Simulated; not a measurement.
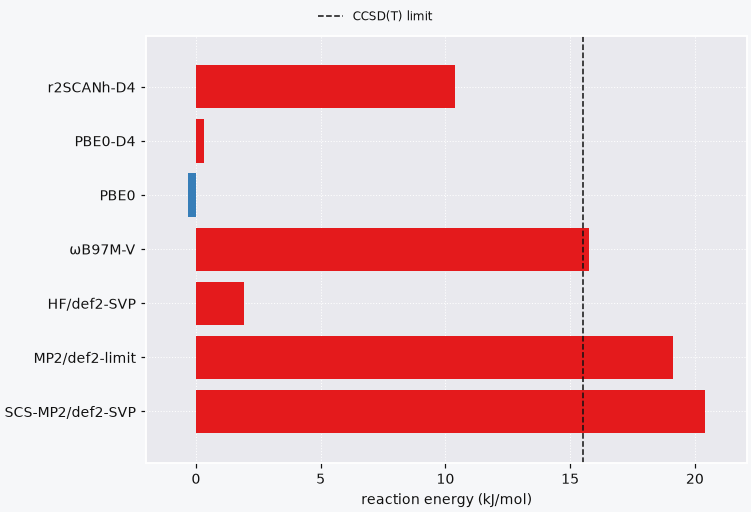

Electronic reaction energy of CH₄FOSb (C[O][SbH][F]) + SiH₄ ([SiH4]) → SiSbH₄F ([F][SbH][SiH3]) + CH₄O (CO) (SMILES in brackets) at several levels (functionals in def2-TZVPP unless a basis is named), isolated molecules at PBE0-D4 triple-zeta geometries, minima by their frequencies, no zero-point or thermal terms. The line is frozen-core CCSD(T) at the basis limit (MP2 extrapolated from triple and quadruple zeta, plus CCSD(T) less MP2 in a smaller set). No dispersion term is added to PBE0. The distance of HF/def2-SVP and SCS-MP2/def2-SVP to the limit includes basis error. Core potentials past Kr.

What do zero-point energy and temperature add?

Zero-point change 7.7 kJ/mol; at 298.15 K and 1 bar the CCSD(T) limit plus thermal terms gives an enthalpy of reaction of 23.7 and a free energy of 14.7 kJ/mol (harmonic PBE0-D4 modes, ideal gas).

Which level comes closest to the line (CCSD(T) limit), and which misses most?

Closest ωB97M-V (15.7 kJ/mol), against 15.5 kJ/mol; farthest PBE0 (−0.3 kJ/mol).

Caveats: outer-core shells are correlated without core-valence functions, which makes the correlated values less sure; spin-orbit coupling is left out, and with Sb it can shift these values; one conformer of each flexible molecule.
